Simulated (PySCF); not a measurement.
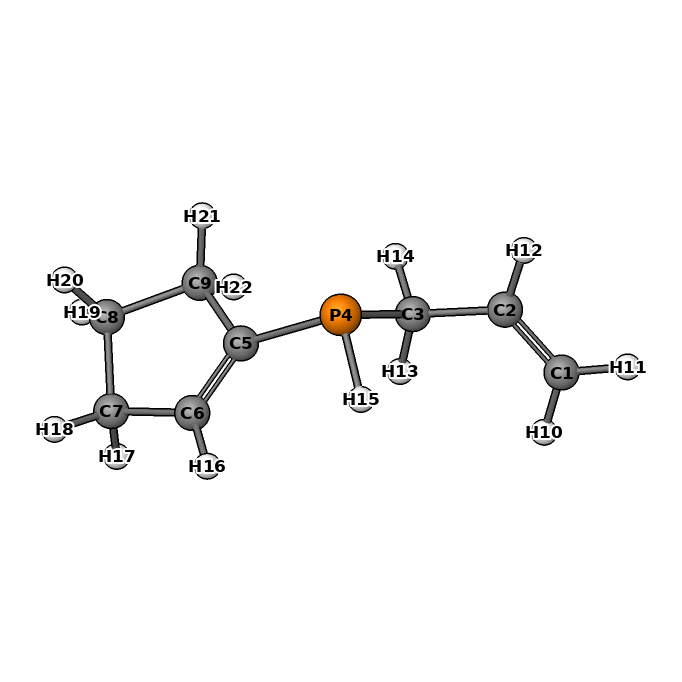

The questions are on isotropic NMR shieldings of the H atoms. The computed structure is the end point of a GFN2-xTB optimisation. No frequency run is at hand to confirm it as a minimum. Level of theory: GIAO PBE0/pcSseg-1 NMR shielding, non-relativistic, gas phase (PySCF 2.14.0).

List the isotropic NMR shieldings of the H atoms.

| atom | σ (ppm) |
| --- | --- |
| H10 | 26.27 |
| H11 | 26.43 |
| H12 | 25.45 |
| H13 | 29.03 |
| H14 | 29.14 |
| H15 | 27.72 |
| H16 | 25.58 |
| H17 | 29.06 |
| H18 | 29.26 |
| H19 | 29.67 |
| H20 | 29.78 |
| H21 | 29.42 |
| H22 | 29.26 |

The geometry is semi-empirical. Around P such bond lengths and angles can be off by a tenth of an ångström or more and by several degrees, and values that hang on the shape move with them.

Time and hardware: the PBE0/pcSseg-1 NMR shielding run behind this (22 atoms in its input) took 45 s of wall time on one thread of Arm Neoverse V1, with a peak memory of 0.95 GiB. The host was shared, so the time is rough.
